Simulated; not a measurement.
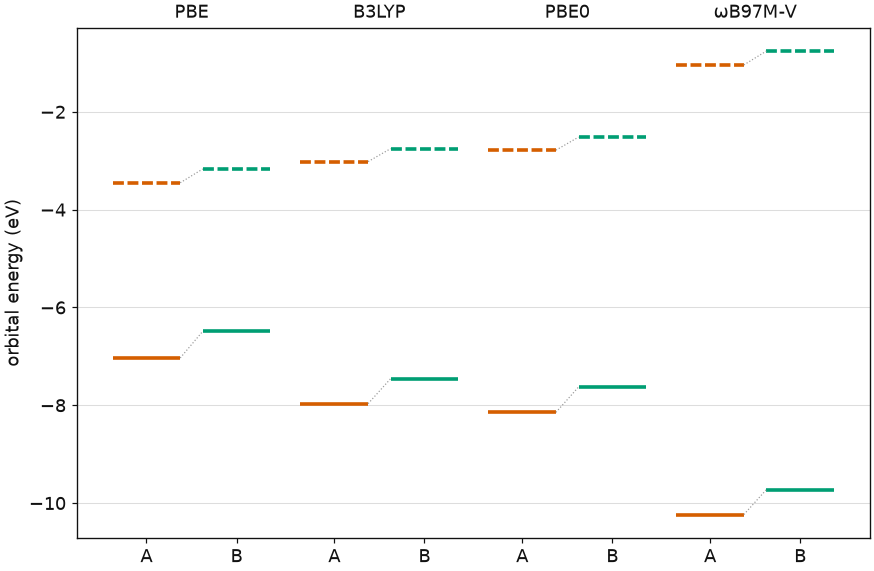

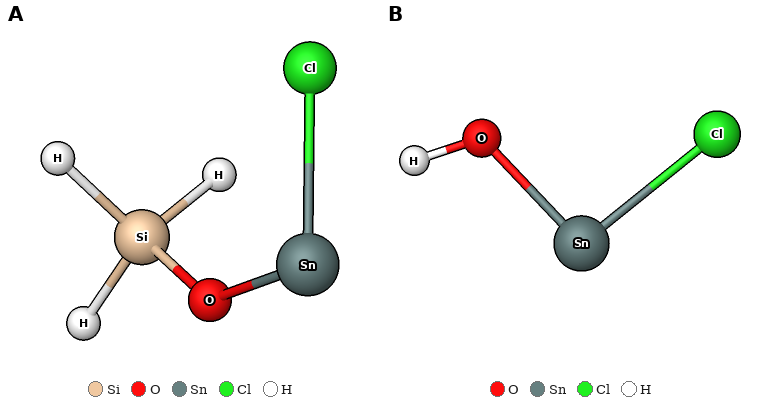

One change: A, SnSiH₃OCl (SMILES [SiH3][O][Sn][Cl]), becomes B, SnHOCl (SMILES [OH][Sn][Cl]). SiH₃ on O is replaced by H. HOMO (solid) and LUMO (dashed) computed in def2-TZVPP at PBE0-D4/def2-TZVP geometries, both minima by their frequencies, gas phase.

What does the change do to HOMO and LUMO?

PBE: the HOMO rises by 0.55 eV, the LUMO rises by 0.28 eV, and the separation goes from 3.58 to 3.32 eV. B3LYP: the HOMO rises by 0.51 eV, the LUMO rises by 0.27 eV, and the separation goes from 4.95 to 4.70 eV. PBE0: the HOMO rises by 0.52 eV, the LUMO rises by 0.27 eV, and the separation goes from 5.36 to 5.11 eV. ωB97M-V: the HOMO rises by 0.51 eV, the LUMO rises by 0.28 eV, and the separation goes from 9.19 to 8.97 eV.

Do the functionals agree on the effect?

They agree on the direction for both levels; the HOMO shift lies between 0.51 and 0.55 eV and the LUMO shift between 0.27 and 0.28 eV, while the separations themselves differ by up to 5.6 eV between functionals.

Caveats: core potentials past krypton; spin-orbit coupling is left out, and with Sn it can shift these values; one conformer of each flexible molecule.
